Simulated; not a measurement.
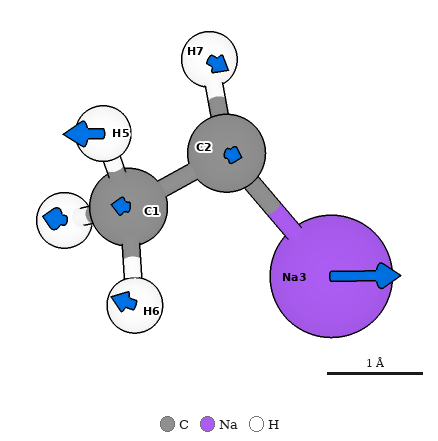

A relaxation of C$_{2}$H$_{4}$Na (charge −1). The starting structure is drawn; blue arrows show the displacements, at their true length. The two geometries are superimposed by the best rigid fit.

The picture is a ball-and-stick view, seen at a tilt.

These are results of RKS PBE-D4/def2-SVPD, not measurements.

Input file:
```yaml
crystal:
  periodic: [false, false, false]
  atoms:
    - {symbol: C, position_ang: [-0.341770, 0.409433, -0.059197]}
    - {symbol: C, position_ang: [0.666446, -0.196766, -0.222428]}
    - {symbol: Na, position_ang: [1.003410, -0.981545, 1.497457]}
    - {symbol: H, position_ang: [-1.333402, -0.217411, 0.014273]}
    - {symbol: H, position_ang: [-0.170915, 0.812294, -0.969028]}
    - {symbol: H, position_ang: [-0.328538, 1.188220, 0.823545]}
    - {symbol: H, position_ang: [0.504770, -1.014224, -1.084622]}
basis:
  gaussian: {orbitals: def2-SVPD}
total_charge: -1
hamiltonian: {xc: pbe, dispersion: d4}
relax: {f_tol: 0.03, max_steps: 250}
```

Run as
```bash
dft run in.yaml --threads 2 --pin off --events-out ev --progress --plain --max-ram 4352MiB
```

**Which element moves most?**

Sodium: up to 0.83 Å, against 0.47 Å for hydrogen.

**What did the optimiser do to the structure, and how much energy did it gain?**

The energy falls by 105.4 kcal/mol in 7 geometry steps. Largest force component: 17 eV/Å at the start, 0.027 eV/Å at the end. Na3 moves most after the best rigid fit: 0.83 Å. By element the largest moves are Na 0.83 Å, H 0.47 Å, C 0.22 Å. Near-neighbour distances that change, for instance: Na3–H6 2.634 → 3.704 Å, Na3–H4 2.871 → 3.899 Å, C2–Na3 1.920 → 2.387 Å, C1–C2 1.188 → 1.517 Å. Among the angles between lasting bonds that change: C2–C1–H5 86.3° → 109.8°, C1–C2–Na3 103.6° → 126.0°, H4–C1–H5 114.3° → 103.9°. Cost: 21 s on 2 threads of Arm Neoverse V2, with other jobs on the host.
